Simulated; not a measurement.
# How the atoms of Ta₂C vibrate

A single layer of Ta₂C with a hexagonal cell, 2.4 Å from its lowest to its highest nuclei; a = 3.058 Å in the plane. Drawn are three of the zone-centre modes. The arrows give direction and relative size of each atom's displacement. Modes computed with PBEsol by linear response (a plane-wave cutoff of 420 eV and 18 × 18 × 1 k-points).

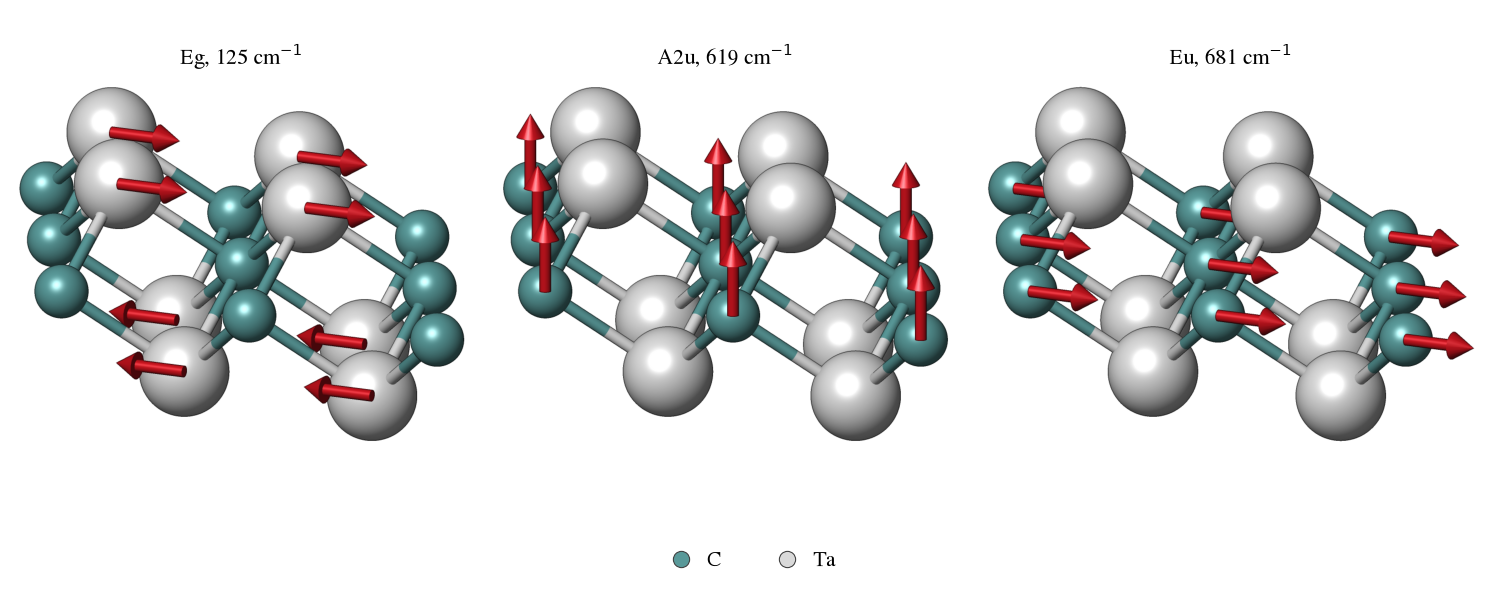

The Eg mode at 125 cm⁻¹ is twofold, so the motion can also point elsewhere; in it the C atom stays at rest and the Ta atoms move. The A2u mode at 619 cm⁻¹: C has 97 % of the kinetic energy. The Eu mode at 681 cm⁻¹ is twofold, so the motion can also point elsewhere; in it C has 97 % of the kinetic energy.

Cost of the run (DFPT phonons, PBEsol, Ta2C, 3 atoms, k-mesh 18×18×1, cutoff 420 eV): 1.8 min of wall time on 4 threads of Arm Neoverse V1, shared host.
